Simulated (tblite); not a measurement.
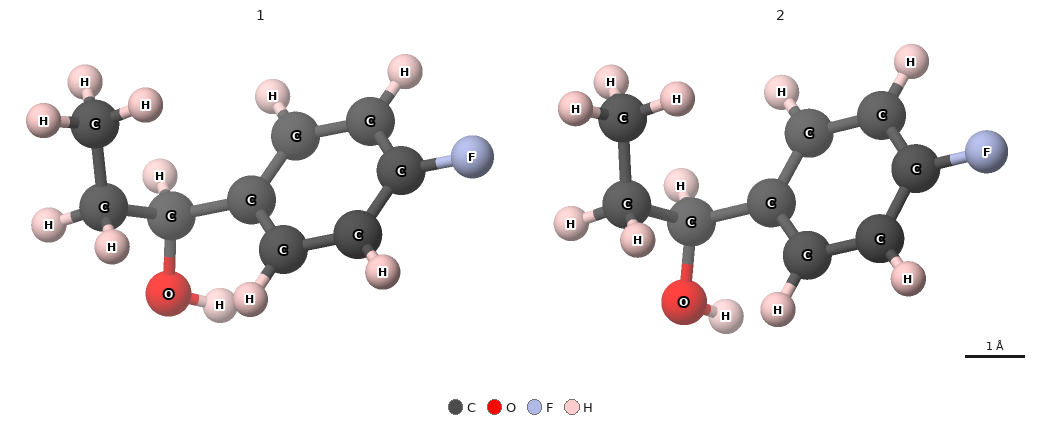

Two geometries of C9H11FO, drawn at one scale. One is the start of a relaxation, the other its converged end. Style: ball-and-stick. Shown at a tilt.

All numbers below come from GFN2-xTB geometry optimisation, gas phase (tblite 0.8.0). 

Which of the two is the end point?

Structure 2 is the relaxed one. The largest move after the best rigid fit is that of an H atom, 0.39 Å. Largest moves by element: H 0.39 Å, O 0.27 Å, C 0.25 Å, F 0.15 Å. Among the contacts that change: C–O 1.435 → 1.415 Å, C–C 1.398 → 1.383 Å, C–F 1.336 → 1.350 Å, C–H 1.096 → 1.087 Å. Bond angles that change, for instance: O–C–H 105.5° → 109.7°, C–C–C 114.7° → 110.8°, C–C–H 110.7° → 108.1°. Groups turn about C–O by about 20°. The energy falls by 11.5 kJ/mol in 107 geometry steps. The run took 1.9 s on 1 thread of Intel(R) Xeon(R) Platinum 8259CL CPU @ 2.50GHz, on a shared host.
